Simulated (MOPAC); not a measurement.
# PM7- run of C3H10OSi (SMILES CO[SiH](C)C), part 2 of 2

MOPAC 23.2.5. Earlier steps stand in the parts before.

### 3 The doublet cation: a geometry optimisation at PM7-

c3h10osi.mop reads:

```
CHARGE=1 GNORM=0.05 DISP CYCLES=300 PM7- AUX(PRECISION=6) THREADS=1


C -0.965507 1 0.011045 1 2.150787 1
O 0.041977 1 -0.205763 1 1.205520 1
Si 0.002160 1 -0.420114 1 -0.389071 1
C 1.768772 1 -0.828938 1 -0.801249 1
C -0.543904 1 1.124220 1 -1.285397 1
H -1.666441 1 -0.835865 1 2.196580 1
H -0.415071 1 0.086092 1 3.106015 1
H -1.502189 1 0.952615 1 1.962116 1
H -0.872640 1 -1.513466 1 -0.794380 1
H 2.431654 1 -0.003995 1 -0.473520 1
H 1.935906 1 -0.988650 1 -1.880121 1
H 2.100350 1 -1.741522 1 -0.270360 1
H 0.069660 1 1.985864 1 -0.959763 1
H -0.439964 1 1.041207 1 -2.381046 1
H -1.598706 1 1.372451 1 -1.074487 1
```

Started as:

```bash
mopac c3h10osi.mop
```

c3h10osi.out:

```text
MOPAC v23.2.5
PM7- CALCULATION RESULTS

 *  PM7        - The PM7 Hamiltonian to be used
 *
 *
 *
 *                 CHARGE ON SYSTEM = +1
 *
 *
 *
 *  THREADS=1  - MULTI-THREADING NOT USED
 *  CYCLES=    - DO A MAXIMUM OF 300 STEPS
 *  GNORM      - EXIT WHEN GRADIENT NORM DROPS BELOW 0.050
 *  AUX        - OUTPUT AUXILIARY INFORMATION
 *  DISP       - PRINT DISPERSION AND HYDROGEN BOND ENERGIES
CHARGE=1 GNORM=0.05 DISP CYCLES=300 PM7- AUX(PRECISION=6) THREADS=1

   ATOM   CHEMICAL          X               Y               Z
  NUMBER   SYMBOL      (ANGSTROMS)     (ANGSTROMS)     (ANGSTROMS)

     1       C         -0.96550700  *   0.01104500  *   2.15078700  *
     2       O          0.04197700  *  -0.20576300  *   1.20552000  *
     3      Si          0.00216000  *  -0.42011400  *  -0.38907100  *
     4       C          1.76877200  *  -0.82893800  *  -0.80124900  *
     5       C         -0.54390400  *   1.12422000  *  -1.28539700  *
     6       H         -1.66644100  *  -0.83586500  *   2.19658000  *
     7       H         -0.41507100  *   0.08609200  *   3.10601500  *
     8       H         -1.50218900  *   0.95261500  *   1.96211600  *
     9       H         -0.87264000  *  -1.51346600  *  -0.79438000  *
    10       H          2.43165400  *  -0.00399500  *  -0.47352000  *
    11       H          1.93590600  *  -0.98865000  *  -1.88012100  *
    12       H          2.10035000  *  -1.74152200  *  -0.27036000  *
    13       H          0.06966000  *   1.98586400  *  -0.95976300  *
    14       H         -0.43996400  *   1.04120700  *  -2.38104600  *
    15       H         -1.59870600  *   1.37245100  *  -1.07448700  *

          CARTESIAN COORDINATES

    NO.       ATOM           X           Y           Z

     1         C         -0.9655      0.0110      2.1508
     2         O          0.0420     -0.2058      1.2055
     3        Si          0.0022     -0.4201     -0.3891
     4         C          1.7688     -0.8289     -0.8012
     5         C         -0.5439      1.1242     -1.2854
     6         H         -1.6664     -0.8359      2.1966
     7         H         -0.4151      0.0861      3.1060
     8         H         -1.5022      0.9526      1.9621
     9         H         -0.8726     -1.5135     -0.7944
    10         H          2.4317     -0.0040     -0.4735
    11         H          1.9359     -0.9887     -1.8801
    12         H          2.1004     -1.7415     -0.2704
    13         H          0.0697      1.9859     -0.9598
    14         H         -0.4400      1.0412     -2.3810
    15         H         -1.5987      1.3725     -1.0745

           Empirical Formula: C3 H10 O Si  =    15 atoms

      MOLECULAR POINT GROUP   :   C1

          UHF CALCULATION, NO. OF ALPHA ELECTRONS =   16
                           NO. OF BETA  ELECTRONS =   15

          Geometry optimization using EF

          DIAGONAL MATRIX USED AS START HESSIAN

 CYCLE:     1 TIME:   0.008 TIME LEFT:  2.00D  GRAD.:    96.653 HEAT:  137.8905
 CYCLE:     2 TIME:   0.008 TIME LEFT:  2.00D  GRAD.:    43.637 HEAT:  132.8839
 CYCLE:     3 TIME:   0.008 TIME LEFT:  2.00D  GRAD.:    31.711 HEAT:  131.9227
 CYCLE:     4 TIME:   0.008 TIME LEFT:  2.00D  GRAD.:    19.419 HEAT:  131.4615
 CYCLE:     5 TIME:   0.000 TIME LEFT:  2.00D  GRAD.:    23.500 HEAT:  131.1195
 CYCLE:     6 TIME:   0.008 TIME LEFT:  2.00D  GRAD.:    27.267 HEAT:  131.0041
 CYCLE:     7 TIME:   0.000 TIME LEFT:  2.00D  GRAD.:    14.737 HEAT:  130.6638
 CYCLE:     8 TIME:   0.000 TIME LEFT:  2.00D  GRAD.:     9.223 HEAT:  130.5287
 CYCLE:     9 TIME:   0.008 TIME LEFT:  2.00D  GRAD.:    22.197 HEAT:  130.4629
 CYCLE:    10 TIME:   0.000 TIME LEFT:  2.00D  GRAD.:     9.166 HEAT:  130.1886
[... 99 lines of further cycles ...]
 CYCLE:   110 TIME:   0.000 TIME LEFT:  2.00D  GRAD.:     0.117 HEAT:  127.2497
 CYCLE:   111 TIME:   0.000 TIME LEFT:  2.00D  GRAD.:     0.155 HEAT:  127.2496
 CYCLE:   112 TIME:   0.008 TIME LEFT:  2.00D  GRAD.:     2.889 HEAT:  127.2524
 CYCLE:   113 TIME:   0.000 TIME LEFT:  2.00D  GRAD.:     0.116 HEAT:  127.2497
 CYCLE:   114 TIME:   0.008 TIME LEFT:  2.00D  GRAD.:     0.084 HEAT:  127.2496
 CYCLE:   115 TIME:   0.000 TIME LEFT:  2.00D  GRAD.:     0.065 HEAT:  127.2496
 CYCLE:   116 TIME:   0.000 TIME LEFT:  2.00D  GRAD.:     0.057 HEAT:  127.2496
 CYCLE:   117 TIME:   0.008 TIME LEFT:  2.00D  GRAD.:     0.053 HEAT:  127.2496
 CYCLE:   118 TIME:   0.000 TIME LEFT:  2.00D  GRAD.:     0.149 HEAT:  127.2496
 CYCLE:   119 TIME:   0.000 TIME LEFT:  2.00D  GRAD.:     0.047 HEAT:  127.2496

     GRADIENT =  0.04687 IS LESS THAN CUTOFF =  0.05000

 -------------------------------------------------------------------------------
 CHARGE=1 GNORM=0.05 DISP CYCLES=300 PM7- AUX(PRECISION=6) THREADS=1

     GEOMETRY OPTIMISED USING EIGENVECTOR FOLLOWING (EF).
     SCF FIELD WAS ACHIEVED

                              PM7- CALCULATION

          FINAL HEAT OF FORMATION =        127.24961 KCAL/MOL =     532.41237 KJ/MOL

          TOTAL ENERGY            =     -20576.52012 KCAL/MOL = ELECTRONIC ENERGY + CORE-CORE REPULSION
          ENERGY OF ATOMS         =      20703.76973 KCAL/MOL
                              SUM =        127.24961 KCAL/MOL
          DISPERSION ENERGY       =          0.00000 KCAL/MOL
                              SUM =        127.24961 KCAL/MOL = FINAL HEAT OF FORMATION

          TOTAL ENERGY            =       -892.28236 EV
          ELECTRONIC ENERGY       =      -3342.34782 EV
          CORE-CORE REPULSION     =       2450.06546 EV
          COSMO AREA              =        140.38 SQUARE ANGSTROMS
          COSMO VOLUME            =        131.41 CUBIC ANGSTROMS

          GRADIENT NORM           =          0.04687          =       0.01210 PER ATOM
          IONIZATION POTENTIAL    =         16.422781 EV
          ALPHA SOMO LUMO (EV)    =        -16.423 -5.461
          BETA  SOMO LUMO (EV)    =        -16.502 -8.297
          NO. OF ALPHA ELECTRONS  =         16
          NO. OF BETA  ELECTRONS  =         15
          MOLECULAR WEIGHT        =         90.1969         POINT GROUP:  Cs

          MOLECULAR DIMENSIONS (Angstroms)

            Atom       Atom       Distance
            H    11    H     8     5.71782
            H    15    H     7     4.55926
            H     9    H    13     3.36476

          SCF CALCULATIONS        =        130

          WALL-CLOCK TIME         =      0.453 SECONDS
          COMPUTATION TIME        =      0.342 SECONDS

   ATOM   CHEMICAL          X               Y               Z
  NUMBER   SYMBOL      (ANGSTROMS)     (ANGSTROMS)     (ANGSTROMS)

     1       C         -0.83126791  *  -0.19875222  *   2.17659055  *
     2       O         -0.10001722  *   0.19842963  *   1.12448419  *
     3      Si         -0.05344349  *  -0.39052780  *  -0.51209983  *
     4       C          1.70359831  *  -0.86105704  *  -0.62185628  *
     5       C         -0.51792612  *   1.13186928  *  -1.39950123  *
     6       H         -1.54321929  *  -1.03272487  *   2.05958692  *
     7       H         -0.09111275  *  -0.36507853  *   3.03180220  *
     8       H         -1.32032304  *   0.74523215  *   2.59679194  *
     9       H         -0.98536315  *  -1.49741553  *  -0.68541498  *
    10       H          2.39971211  *  -0.03120566  *  -0.35722134  *
    11       H          1.98139372  *  -1.15445487  *  -1.66739528  *
    12       H          1.99040756  *  -1.73247237  *   0.00780722  *
    13       H          0.12935654  *   2.00402671  *  -1.14719033  *
    14       H         -0.41707015  *   1.00335599  *  -2.50840312  *
    15       H         -1.57006580  *   1.45760606  *  -1.24148158  *

                             CARTESIAN COORDINATES

   1    C       -0.831267911    -0.198752221     2.176590553
   2    O       -0.100017223     0.198429635     1.124484194
   3   Si       -0.053443487    -0.390527800    -0.512099830
   4    C        1.703598310    -0.861057038    -0.621856284
   5    C       -0.517926118     1.131869280    -1.399501229
   6    H       -1.543219295    -1.032724865     2.059586917
   7    H       -0.091112754    -0.365078527     3.031802201
   8    H       -1.320323042     0.745232149     2.596791944
   9    H       -0.985363154    -1.497415534    -0.685414977
  10    H        2.399712111    -0.031205664    -0.357221337
  11    H        1.981393720    -1.154454866    -1.667395280
  12    H        1.990407557    -1.732472372     0.007807217
  13    H        0.129356535     2.004026707    -1.147190328
  14    H       -0.417070153     1.003355988    -2.508403123
  15    H       -1.570065798     1.457606056    -1.241481582

           Empirical Formula: C3 H10 O Si  =    15 atoms

      MOLECULAR POINT GROUP   :   Cs

          ALPHA EIGENVALUES
 -39.15767 -30.90628 -30.25214 -28.64829 -23.55264 -22.57191 -22.32948 -19.60043
 -18.74523 -18.32227 -18.24880 -17.95896 -17.53405 -17.49385 -16.58589 -16.42278
  -5.46095  -3.06648  -3.04847  -1.95225  -1.23767  -0.46586  -0.02300   1.31650
   1.32056   1.38791   1.41318   2.33745   2.56570   2.59948  17.56095  17.91972
  18.24322  18.71029  18.92564

           BETA EIGENVALUES
 -36.45465 -30.74645 -29.54752 -28.62185 -23.19561 -21.84206 -20.65269 -19.56503
 -18.72845 -18.09442 -17.97842 -17.76379 -17.13257 -16.57779 -16.50156  -8.29711
  -5.09475  -2.98333  -2.80767  -1.72293  -0.89085  -0.29204   0.00521   1.33103
   1.33302   1.39300   1.41866   2.38369   2.56578   2.60121  17.54824  17.98015
  18.26179  18.72204  18.93811

              NET ATOMIC CHARGES AND DIPOLE CONTRIBUTIONS

  ATOM NO.   TYPE          CHARGE      No. of ELECS.   s-Pop       p-Pop       d-Pop
    1          C          -0.212489        4.2125     1.10806     3.10443
    2          O          -0.064637        6.0646     1.80096     4.26368
    3         Si           0.349131        3.6509     0.86767     2.53495     0.24825
    4          C          -0.571647        4.5716     1.04626     3.52539
    5          C          -0.571608        4.5716     1.04629     3.52531
    6          H           0.194833        0.8052     0.80517
    7          H           0.262168        0.7378     0.73783
    8          H           0.262084        0.7379     0.73792
    9          H           0.113038        0.8870     0.88696
   10          H           0.202719        0.7973     0.79728
   11          H           0.218189        0.7818     0.78181
   12          H           0.198685        0.8013     0.80131
   13          H           0.202689        0.7973     0.79731
   14          H           0.218209        0.7818     0.78179
   15          H           0.198637        0.8014     0.80136
 DIPOLE           X         Y         Z       TOTAL
 POINT-CHG.    -1.811    -0.657     3.448     3.950
 HYBRID         0.541     0.621     0.051     0.826
 SUM           -1.269    -0.036     3.499     3.722

          ATOMIC ORBITAL ELECTRON POPULATIONS

     Atom    s        px        py        pz      x^2-y^2     xz        z^2       yz        xy
    1  C   1.10806   1.06017   1.14177   0.90249
    2  O   1.80096   1.37595   1.50321   1.38452
    3 Si   0.86767   1.01984   1.00612   0.50899   0.03948   0.03777   0.06789   0.04692   0.05619
    4  C   1.04626   1.11333   1.20115   1.21090
    5  C   1.04629   1.20155   1.13771   1.18605
    6  H   0.80517
    7  H   0.73783
    8  H   0.73792
    9  H   0.88696
   10  H   0.79728
   11  H   0.78181
   12  H   0.80131
   13  H   0.79731
   14  H   0.78179
   15  H   0.80136

                    (SZ)    =    0.500000
                    (S**2)  =    0.757457

          ATOMIC ORBITAL SPIN POPULATIONS

    Atom   Total    s     px     py     pz   x^2-y^2  xz     z^2    yz     xy
         Atomic
    1  C  0.0484 -0.009  0.046  0.039 -0.027
    2  O  0.7483  0.028  0.355  0.292  0.074
    3 Si -0.0504 -0.005 -0.008 -0.008 -0.030  0.000  0.002 -0.001  0.000  0.000
    4  C  0.0321  0.003  0.023  0.004  0.003
    5  C  0.0325  0.003  0.003  0.013  0.014
    6  H -0.0030 -0.003
    7  H  0.0962  0.096
    8  H  0.0961  0.096
    9  H -0.0005 -0.001
   10  H -0.0010 -0.001
   11  H  0.0022  0.002
   12  H -0.0010 -0.001
   13  H -0.0010 -0.001
   14  H  0.0023  0.002
   15  H -0.0010 -0.001

 *                    *
 * JOB ENDED NORMALLY *
 *                    *

 TOTAL JOB TIME:             0.45 SECONDS

 == MOPAC DONE ==
```

It took 0.48 s on 1 thread of AMD EPYC 9R45 (Zen 5), shared host.

The path in brief:

| step | energy from the first frame kept (eV) | largest force (eV/Å) |
| --- | --- | --- |
| 0 | 0.0000 | 2.7923 |
| 5 | -0.2986 | 0.6666 |
| 10 | -0.3418 | 0.2301 |
| 15 | -0.3931 | 0.1737 |
| 20 | -0.4171 | 0.1193 |
| 25 | -0.4386 | 0.0908 |
| 30 | -0.4461 | 0.0963 |
| 35 | -0.4563 | 0.0737 |
| 40 | -0.4589 | 0.0308 |
| 45 | -0.4599 | 0.0193 |
| 50 | -0.4602 | 0.0068 |
| 55 | -0.4603 | 0.0119 |
| 60 | -0.4605 | 0.0123 |
| 65 | -0.4612 | 0.0103 |
| 70 | -0.4613 | 0.0176 |
| 75 | -0.4614 | 0.0040 |
| 80 | -0.4614 | 0.0046 |
| 85 | -0.4614 | 0.0425 |
| 90 | -0.4614 | 0.0043 |
| 95 | -0.4614 | 0.0022 |
| 100 | -0.4614 | 0.0014 |
| 105 | -0.4614 | 0.0011 |
| 110 | -0.4614 | 0.0055 |
| 115 | -0.4614 | 0.0014 |
| 118 | -0.4614 | 0.0008 |

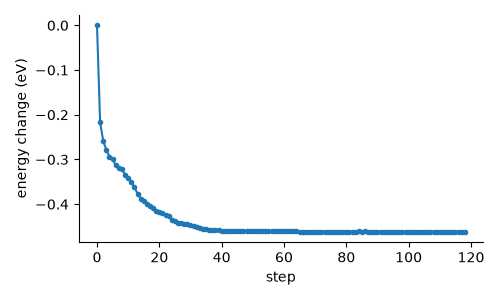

Energy along the run.

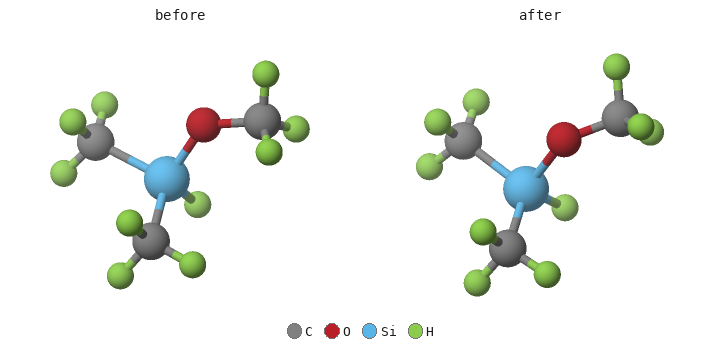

Before and after, at one scale.

After the run. Bond lengths: C1–O2 1.341 Å, O2–Si3 1.740 Å, Si3–C4 1.822 Å, Si3–C5 1.822 Å, C1–H6 1.103 Å, C1–H7 1.143 Å, C1–H8 1.143 Å, Si3–H9 1.457 Å, C4–H10 1.115 Å, C4–H11 1.121 Å, C4–H12 1.113 Å, C5–H13 1.115 Å, C5–H14 1.121 Å, C5–H15 1.113 Å. Some angles: C1–O2–Si3 130.7°, O2–Si3–C4 99.8°, O2–Si3–C5 99.7°, C4–Si3–C5 115.6°, O2–C1–H6 119.5°, O2–C1–H7 106.1°, O2–C1–H8 106.1°, O2–Si3–H9 110.6°, C4–Si3–H9 114.4°, C5–Si3–H9 114.4°.

### 4 Summary of results

This closing draws on all 2 parts.

Level: PM7-.

| quantity | value |
| --- | --- |
| run 1, PM7-: total energy at the end | -33.13729 Eh |
| run 1, PM7-: dipole moment | 1.08 D |
| run 1, PM7-: HOMO energy | -10.35 eV |
| run 1, PM7-: LUMO energy | 1.20 eV |
| run 1, PM7-: HOMO–LUMO gap | 11.56 eV |
| run 1, PM7-: heat of formation | -90.2 kcal/mol |
| doublet cation: total energy at the end | -32.79077 Eh |
| doublet cation: HOMO energy (over α and β) | -16.42 eV |
| doublet cation: LUMO energy (over α and β) | -8.30 eV |
| doublet cation: heat of formation | 127.2 kcal/mol |
| doublet cation: ⟨S²⟩ | 0.757 |
| adiabatic ionisation energy (to the doublet cation, no zero-point term) | 9.429 eV |

What this shows: The adiabatic ionisation energy (to the doublet cation, no zero-point term) is 9.43 eV (910 kJ/mol). The optimisation (run 1, PM7-) took 89 steps and changed the energy by -0.136 eV. The optimisation (doublet cation) took 118 steps and changed the energy by -0.461 eV.
